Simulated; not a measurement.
# Zn/BN/Cu under bias, part 2 of 5

Aim: the current through Zn/BN/Cu at finite bias, with the potential solved under that bias. The lower electrode is Zn hcp(0001), the upper one Cu fcc(111); the barrier is BN zinc blende(111) (whole bilayers). In the first transport cell, after relaxation, the nearest pair of electrode and barrier is Zn–N at 2.60 Å, at a slant, too long for a bond, at the lower face and Cu–B at 2.48 Å, at a slant, at the upper one. A gap without bonds adds to the barrier. All share a net of side 2.66 Å, which strains the lower electrode by +0.0 %, the upper one by +3.6 % and the barrier by +3.6 %, against typed lattice constants near PBE's. The first steps treat the bulk electrodes alone.

PBE DFT, plane waves, PAW files (the session's first sound run).

So far. Step 3 (Layer spacing of the electrode, 3 atoms, electrode Cu …): Little changed from the start: no atom moved by 0.005 Å and no cell edge by 0.1 %.

### Step 4. Relaxing the interfaces

System of this step: Zn/BN/Cu. The cell holds 16 atoms: 4 Zn, 4 N, 4 B and 4 Cu. Cell: a = 2.660 Å, b = 2.660 Å, c = 39.030 Å, α = 90.0°, β = 90.0°, γ = 120.0°. Vacuum lies along c.

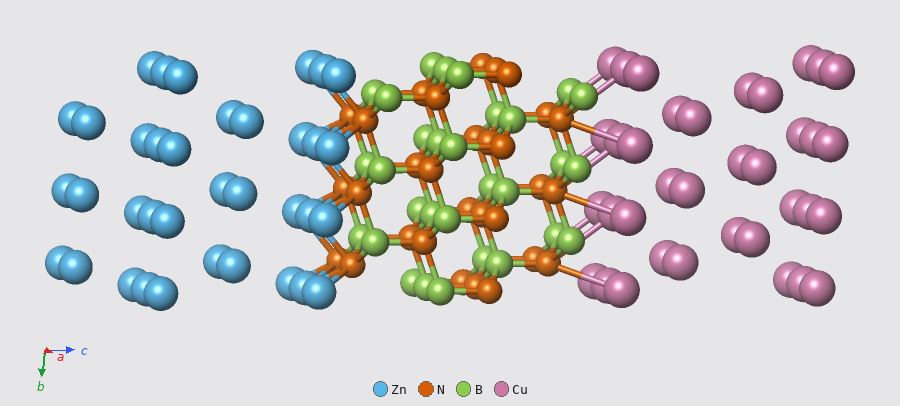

The cell of this step (zinc blue, nitrogen orange, boron green, copper pink). Bonds to atoms that aren't drawn are left out. 2×3×1 cells are drawn. Some periodic images of atoms are drawn too.

The starting distances are typed guesses, too rough for a quantity that is exponential in distance. A short slab in vacuum serves: only the barrier and the layers next to it are taken over, and later cells can add or drop layers in the barrier's middle. The dipole correction removes the field that unlike faces would set up across the vacuum.

Contents of input.yaml:

```yaml
crystal:
  lattice:
    - [2.66, 0.0, 0.0]
    - [-1.33, 2.3036275741, 0.0]
    - [0.0, 0.0, 39.0296490299]
  atoms:
    - { symbol: Zn, position: [0.33333333, 0.66666667, 0.2049723787] }
    - { symbol: Zn, position: [0.0, 0.0, 0.2683857083] }
    - { symbol: Zn, position: [0.33333333, 0.66666667, 0.331799038] }
    - { symbol: Zn, position: [0.0, 0.0, 0.3952123676] }
    - { symbol: "N", position: [0.33333333, 0.66666667, 0.4272328103] }
    - { symbol: B, position: [0.66666667, 0.33333333, 0.440315889] }
    - { symbol: "N", position: [0.66666667, 0.33333333, 0.4795651251] }
    - { symbol: B, position: [0.0, 0.0, 0.4926482038] }
    - { symbol: "N", position: [0.0, 0.0, 0.5318974398] }
    - { symbol: B, position: [0.33333333, 0.66666667, 0.5449805185] }
    - { symbol: "N", position: [0.33333333, 0.66666667, 0.5842297546] }
    - { symbol: B, position: [0.66666667, 0.33333333, 0.5973128333] }
    - { symbol: Cu, position: [0.0, 0.0, 0.6380306771] }
    - { symbol: Cu, position: [0.33333333, 0.66666667, 0.6903629918] }
    - { symbol: Cu, position: [0.66666667, 0.33333333, 0.7426953066] }
    - { symbol: Cu, position: [0.0, 0.0, 0.7950276213] }
kpoints:
  mp_grid: { grid: [12, 12, 1] }
scf:
  occupations: { method: fermi_dirac, width: 0.1 }
  max_iter: 150
hamiltonian:
  xc: pbe
efield:
  axis: 3
  dipole_correction: true
relax:
  f_tol: 0.04
  max_steps: 60
output:
  forces: true
```

On the command line:

```sh
dft run input.yaml --threads 4 --pin off --max-ram 16384MiB --backend cpu --events-out ev --progress --plain --runs-dir out
```

Numbers of over 12 decimals in the logs are rounded to 6 here.

Log:

```text
[...]
Crystal: 16 atoms, lattice volume = 239.160 Å³
Basis set: ecut = 420 eV, 4757 PW (Γ), exchange–correlation on 36×36×540 points (8 copies of the dense FFT grid, shifted against one another)
Bands: 94, of which v1, the nominal top of the filled ones, is band 78 counted from 1 (77 counted from 0)
Symmetry: 6 space group operations
[...]
k-points: 19 of 144 (time reversal used)
[...]
SCF iter   1: F=—  HF=-41939.882317 eV  |F-HF|=—  |Δ(HF+E_count)|=         —  Δρ=1.91e-2  dr2=6.22e1  ethr=1.77e-3  p=-0.076 e·Å  D=-5.74e-2 V/Å  ΔV_dip=2.24 eV  dr2_dipole=7.24e1  V_vac-E_F(+/−)=5.25/3.01 eV  ⟨swp⟩=9.6  Hψ=9012  notcnv=0  defer=59
efield: sawtooth ramp at fractional position 0.9500 (placed from the atoms, in the widest stretch of the axis that holds none; the zero of the levels goes with the place), width 0.1000; the density the first Hamiltonian is built on has a dipole p = -0.076 e·Å; the dipole correction subtracts the counter field D = -5.74e-2 V/Å, which shifts the + side's vacuum level by +2.24 eV against the − side's; the planar-averaged density in the ramp window peaks in size at 9.8e-5 e/Å³
[...]
SCF iter   2: F=—  HF=-41939.705872 eV  |F-HF|=—  |Δ(HF+E_count)|=   1.76e-1  Δρ=1.33e-2  dr2=2.43e1  ethr=1.77e-3  p=-0.007 e·Å  D=-5.36e-3 V/Å  ΔV_dip=0.21 eV  dr2_dipole=2.38e1  V_vac-E_F(+/−)=4.49/4.28 eV  ⟨swp⟩=2.6  Hψ=2353  notcnv=0  defer=94
[...]
SCF iter  10: F=-41939.391394 eV  HF=-41939.391411 eV  |F-HF|=1.73e-5  |Δ(HF+E_count)|=   8.13e-7  Δρ=3.09e-5  dr2=9.79e-6  ethr=2.56e-8  p=-0.024 e·Å  D=-1.82e-2 V/Å  ΔV_dip=0.71 eV  dr2_dipole=8.20e-6  V_vac-E_F(+/−)=4.71/4.00 eV  ⟨swp⟩=4.4  Hψ=6296  notcnv=0
SCF 1 converged in 10 iterations: F = -41939.391394 eV  dr2 = 9.79e-6
[...]
relax step   1: F+E_penalty+E_count = -41939.39139390 eV  Δ(F+E_penalty+E_count) = +0.000e0 eV  max|allowed force component| = 7.715e0 eV/Å  Δτ_max = 0.0000 Å  (10 SCF iters, dr2 threshold 4.00e-5 eV, accepted)
[...]
SCF iter   1: F=—  HF=-41940.765755 eV  |F-HF|=—  |Δ(HF+E_count)|=         —  Δρ=1.08e-2  dr2=1.14e0  ethr=7.16e-4  p=-0.024 e·Å  D=-1.82e-2 V/Å  ΔV_dip=0.71 eV  dr2_dipole=2.08e-1  V_vac-E_F(+/−)=4.76/4.04 eV  ⟨swp⟩=1.1  Hψ=7533  notcnv=0  defer=94
efield: sawtooth ramp at fractional position 0.9500 (handed on by an earlier solve), width 0.1000; the density the first Hamiltonian is built on has a dipole p = -0.024 e·Å; the dipole correction subtracts the counter field D = -1.82e-2 V/Å, which shifts the + side's vacuum level by +0.71 eV against the − side's; the planar-averaged density in the ramp window peaks in size at 1.5e-5 e/Å³
[...]
SCF iter   2: F=—  HF=-41940.707497 eV  |F-HF|=—  |Δ(HF+E_count)|=   5.83e-2  Δρ=9.27e-3  dr2=1.53e-1  ethr=7.16e-4  p=-0.022 e·Å  D=-1.70e-2 V/Å  ΔV_dip=0.66 eV  dr2_dipole=3.67e-2  V_vac-E_F(+/−)=4.62/3.96 eV  ⟨swp⟩=2.7  Hψ=3022  notcnv=0  defer=99
[...]
SCF iter   9: F=-41940.672386 eV  HF=-41940.672391 eV  |F-HF|=4.88e-6  |Δ(HF+E_count)|=   3.44e-6  Δρ=3.13e-5  dr2=4.54e-6  ethr=4.59e-8  p=-0.026 e·Å  D=-1.99e-2 V/Å  ΔV_dip=0.78 eV  dr2_dipole=1.15e-6  V_vac-E_F(+/−)=4.67/3.90 eV  ⟨swp⟩=3.9  Hψ=5064  notcnv=0
SCF 2 converged in 9 iterations: F = -41940.672386 eV  dr2 = 4.54e-6
relax step   2: F+E_penalty+E_count = -41940.67238570 eV  Δ(F+E_penalty+E_count) = -1.281e0 eV  max|allowed force component| = 4.762e0 eV/Å  Δτ_max = 0.1986 Å  (9 SCF iters, dr2 threshold 1.00e-4 eV, accepted)
[...]
SCF iter   8: F=-41941.474273 eV  HF=-41941.474303 eV  |F-HF|=3.01e-5  |Δ(HF+E_count)|=   1.93e-6  Δρ=5.72e-5  dr2=2.24e-5  ethr=6.41e-8  p=-0.029 e·Å  D=-2.20e-2 V/Å  ΔV_dip=0.86 eV  dr2_dipole=9.81e-6  V_vac-E_F(+/−)=4.67/3.81 eV  ⟨swp⟩=3.7  Hψ=7116  notcnv=0
SCF 3 converged in 8 iterations: F = -41941.474273 eV  dr2 = 2.24e-5
relax step   3: F+E_penalty+E_count = -41941.47427262 eV  Δ(F+E_penalty+E_count) = -8.019e-1 eV  max|allowed force component| = 1.517e0 eV/Å  Δτ_max = 0.1947 Å  (8 SCF iters, dr2 threshold 1.00e-4 eV, accepted)
[...]
relax step   4: F+E_penalty+E_count = -41941.78520681 eV  Δ(F+E_penalty+E_count) = -3.109e-1 eV  max|allowed force component| = 7.542e-1 eV/Å  Δτ_max = 0.1948 Å  (9 SCF iters, dr2 threshold 1.00e-4 eV, accepted)
[...]
relax step   5: F+E_penalty+E_count = -41941.93529150 eV  Δ(F+E_penalty+E_count) = -1.501e-1 eV  max|allowed force component| = 3.371e-1 eV/Å  Δτ_max = 0.2000 Å  (8 SCF iters, dr2 threshold 5.77e-5 eV, accepted)
[...]
relax step   6: F+E_penalty+E_count = -41941.99448596 eV  Δ(F+E_penalty+E_count) = -5.919e-2 eV  max|allowed force component| = 1.932e-1 eV/Å  Δτ_max = 0.2000 Å  (9 SCF iters, dr2 threshold 2.27e-5 eV, accepted)
[...]
relax step   7: F+E_penalty+E_count = -41942.02581706 eV  Δ(F+E_penalty+E_count) = -3.133e-2 eV  max|allowed force component| = 1.186e-1 eV/Å  Δτ_max = 0.2000 Å  (9 SCF iters, dr2 threshold 7.46e-6 eV, accepted)
[...]
relax step   8: F+E_penalty+E_count = -41942.03784826 eV  Δ(F+E_penalty+E_count) = -1.203e-2 eV  max|allowed force component| = 4.620e-2 eV/Å  Δτ_max = 0.1957 Å  (9 SCF iters, dr2 threshold 4.62e-6 eV, accepted)
SCF iter   1: F=—  HF=-41942.039371 eV  |F-HF|=—  |Δ(HF+E_count)|=         —  Δρ=1.66e-3  dr2=4.18e-3  ethr=1.23e-4  p=-0.021 e·Å  D=-1.59e-2 V/Å  ΔV_dip=0.62 eV  dr2_dipole=1.18e-4  V_vac-E_F(+/−)=4.67/4.05 eV  ⟨swp⟩=4.4  Hψ=4242  notcnv=0  defer=107
[...]
SCF iter  10: F=-41942.038000 eV  HF=-41942.038000 eV  |F-HF|=3.46e-8  |Δ(HF+E_count)|=   1.48e-8  Δρ=1.45e-6  dr2=7.67e-9  ethr=6.41e-11  p=-0.021 e·Å  D=-1.57e-2 V/Å  ΔV_dip=0.61 eV  dr2_dipole=4.17e-10  V_vac-E_F(+/−)=4.67/4.06 eV  ⟨swp⟩=4.6  Hψ=6434  notcnv=0
[...]
SCF 9 converged in 10 iterations: F = -41942.038000 eV  dr2 = 7.67e-9
relax step   9: F+E_penalty+E_count = -41942.03799961 eV  Δ(F+E_penalty+E_count) = -1.514e-4 eV  max|allowed force component| = 3.538e-2 eV/Å  Δτ_max = 0.0441 Å  (10 SCF iters, accepted)
SCF converged after 10 iterations
Free energy (F): -41942.038000 eV
[...]
Internal energy: -41941.918925 eV  (E = F + TS)
E sigma→0 (E₀):  -41941.978462 eV
Entropy (-TS):   -0.119074 eV (-7.442 meV/atom)
Fermi energy:    7.060087 eV
Dipole field:    D = -0.015677 V/Å  (p = -0.020720 e·Å, saw-weighted, corrected)
Work function:   Φ+ = 4.6679 eV   Φ− = 4.0558 eV
Levels:          The Fermi level and band energies are counted from a zero that moves with the ramp; work functions are not
Vacuum region:   at the solve's end the planar-averaged density reaches 4.81e-5 e/Å³ inside the ramp window [0.9244, 0.0756] (bound 1e-5 e/Å³), and -1.01e-5 e/Å³ on another of its planes; by the running means of the window's planes the mean density over a ramp is at most 3.77e-5 e/Å³, which is held to the bound (the quickstart, § The vacuum guard, A window that rings)
[...]
--- Forces (eV/Å), atoms counted from 1 ---
  atom   1  Zn     0.00000000     0.00000000     0.01585533
  atom   2  Zn     0.00000000    -0.00000000    -0.03537641
  atom   3  Zn     0.00000000     0.00000000     0.03530899
  atom   4  Zn     0.00000000    -0.00000000    -0.03110358
  atom   5  N      0.00000000    -0.00000000    -0.01101607
  atom   6  B      0.00000000    -0.00000000     0.00959323
  atom   7  N      0.00000000     0.00000000     0.00537268
  atom   8  B      0.00000000    -0.00000000     0.01557934
  atom   9  N      0.00000000     0.00000000    -0.00615389
  atom  10  B     -0.00000000    -0.00000000    -0.00622571
  atom  11  N      0.00000000     0.00000000     0.00173667
  atom  12  B      0.00000000    -0.00000000    -0.00324386
  atom  13  Cu     0.00000000     0.00000000     0.01402597
  atom  14  Cu     0.00000000     0.00000000    -0.00144781
  atom  15  Cu     0.00000000     0.00000000     0.00028787
  atom  16  Cu     0.00000000    -0.00000000    -0.00315566
  max |Σ_I F_I| component: 3.71e-5 eV/Å
--- Relaxed structure (9 steps of the walk, 9 accepted, 0 SCFs on fresh bases) ---
  F+E_penalty+E_count = -41942.03799961 eV   max|allowed force component| = 3.538e-2 eV/Å
  atoms:
    - { symbol: Zn, position: [0.333333, 0.666667, 0.182817] }
    - { symbol: Zn, position: [-6.331069137346431e-17, -2.9490299091605745e-17, 0.247756] }
    - { symbol: Zn, position: [0.333333, 0.666667, 0.312244] }
[...]
- { symbol: N, position: [0.333333, 0.666667, 0.429484] }
    - { symbol: B, position: [0.666667, 0.333333, 0.440782] }
    - { symbol: N, position: [0.666667, 0.333333, 0.482367] }
    - { symbol: B, position: [-1.3651381734413583e-17, -2.949029909160565e-17, 0.494882] }
    - { symbol: N, position: [-9.973165930918292e-18, -2.949029909160568e-17, 0.535825] }
    - { symbol: B, position: [0.333333, 0.666667, 0.548409] }
    - { symbol: N, position: [0.333333, 0.666667, 0.589466] }
    - { symbol: B, position: [0.666667, 0.333333, 0.602302] }
    - { symbol: Cu, position: [1.2194888558180713e-17, -2.949029909160576e-17, 0.652164] }
    - { symbol: Cu, position: [0.333333, 0.666667, 0.705191] }
    - { symbol: Cu, position: [0.666667, 0.333333, 0.756953] }
    - { symbol: Cu, position: [1.04567530689912e-17, -2.949029909160578e-17, 0.808361] }
```

It took 2 min on 4 threads of Arm Neoverse V1, shared host; peak memory 1 GiB.

Step by step:

```
step  energy less that of the first step (eV)  largest force component (eV/Å)
   1                                   0.0000                          7.7152
   2                                  -1.2810                          4.7618
   3                                  -2.0829                          1.5171
   4                                  -2.3938                          0.7542
   5                                  -2.5439                          0.3371
   6                                  -2.6031                          0.1932
   7                                  -2.6344                          0.1186
   8                                  -2.6465                          0.0462
   9                                  -2.6466                          0.0354
```

The run keeps the 6 symmetry operations that it works with, so distortions that break them were not tested.

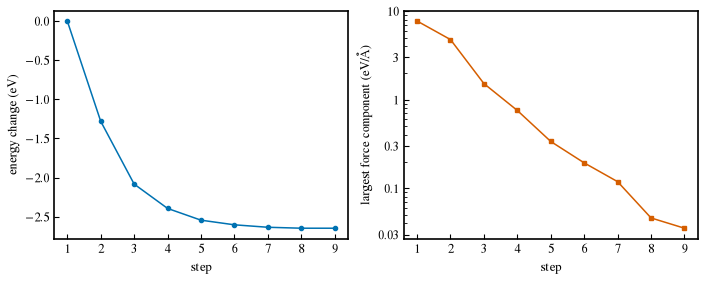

Energy and largest force along the relaxation.

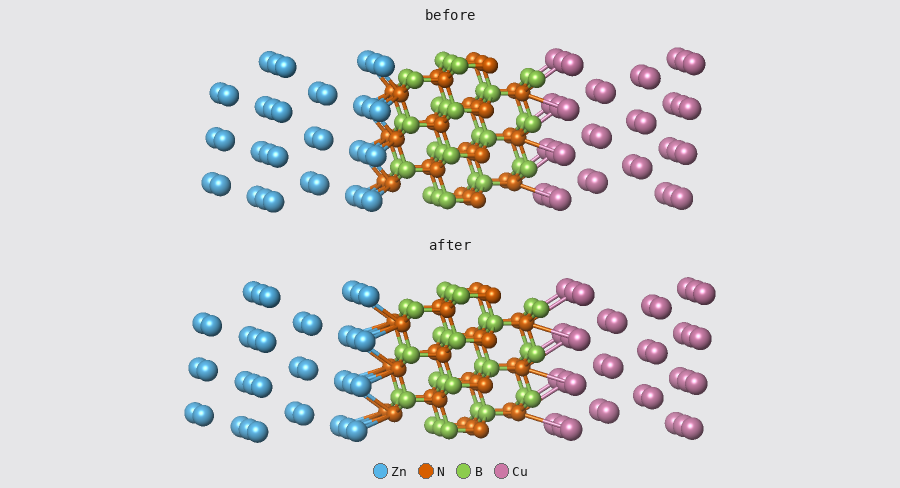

Before and after, at one scale. Bonds to atoms that aren't drawn are left out.

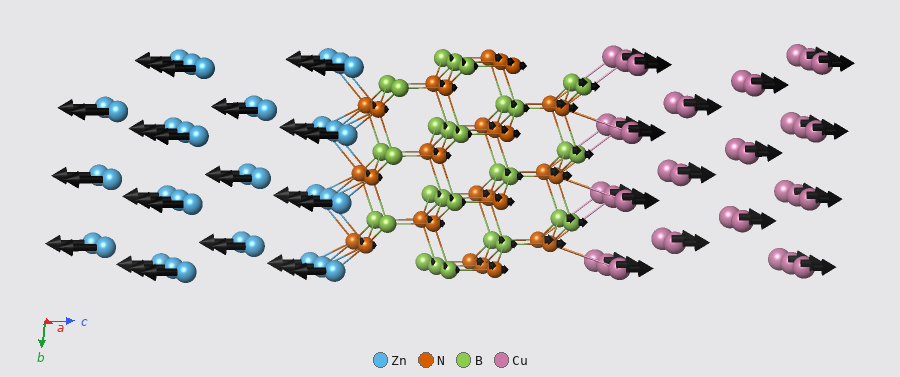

Displacements in the relaxation, exaggerated; the longest in the cell stands for 0.86 Å. Bonds to atoms that aren't drawn are left out. 2×3×1 cells are drawn. Some periodic images of atoms are drawn too.

The atoms that moved most (Å):

```
atom     dx     dy      dz  length
 Zn1  0.000  0.000  -0.865   0.865
 Zn2  0.000  0.000  -0.805   0.805
 Zn3  0.000  0.000  -0.763   0.763
 Zn4  0.000  0.000  -0.763   0.763
Cu14  0.000  0.000   0.579   0.579
Cu15  0.000  0.000   0.556   0.556
Cu13  0.000  0.000   0.552   0.552
Cu16  0.000  0.000   0.520   0.520
```

The relaxed structure:

```cif
data_structure
_symmetry_space_group_name_H-M 'P 1'
_symmetry_Int_Tables_number 1
_cell_length_a 2.6600
_cell_length_b 2.6600
_cell_length_c 39.0296
_cell_angle_alpha 90.000
_cell_angle_beta 90.000
_cell_angle_gamma 120.000
_cell_volume 239.16
loop_
_atom_site_label
_atom_site_type_symbol
_atom_site_fract_x
_atom_site_fract_y
_atom_site_fract_z
_atom_site_occupancy
Zn1 Zn 0.33333 0.66667 0.18282 1
Zn2 Zn 0.00000 0.00000 0.24776 1
Zn3 Zn 0.33333 0.66667 0.31224 1
Zn4 Zn 0.00000 0.00000 0.37566 1
N5 N 0.33333 0.66667 0.42948 1
B6 B 0.66667 0.33333 0.44078 1
N7 N 0.66667 0.33333 0.48237 1
B8 B 0.00000 0.00000 0.49488 1
N9 N 0.00000 0.00000 0.53582 1
B10 B 0.33333 0.66667 0.54841 1
N11 N 0.33333 0.66667 0.58947 1
B12 B 0.66667 0.33333 0.60230 1
Cu13 Cu 0.00000 0.00000 0.65216 1
Cu14 Cu 0.33333 0.66667 0.70519 1
Cu15 Cu 0.66667 0.33333 0.75695 1
Cu16 Cu 0.00000 0.00000 0.80836 1
```

This step gave:

| Property | Result |
| --- | --- |
| free energy | -41942.0380 eV |
| Fermi energy | 7.060 eV |

The largest force component on a free atom ends at 0.035 eV/Å. At one or more of this run's solves the program warned of density in the dipole ramp over its bound, where dipole, forces and levels can be off.

[end of part 2 of 5]

[Logs are printed without paths, hosts, clocks, repeated set-up lines and the standing remarks that a program may print on its own settings, such as how far it seeks lower states.]

[Hosts, paths, dates, database ids (printed as entryN), source tags and the programs' standing remarks are cut or masked in the printed files.]
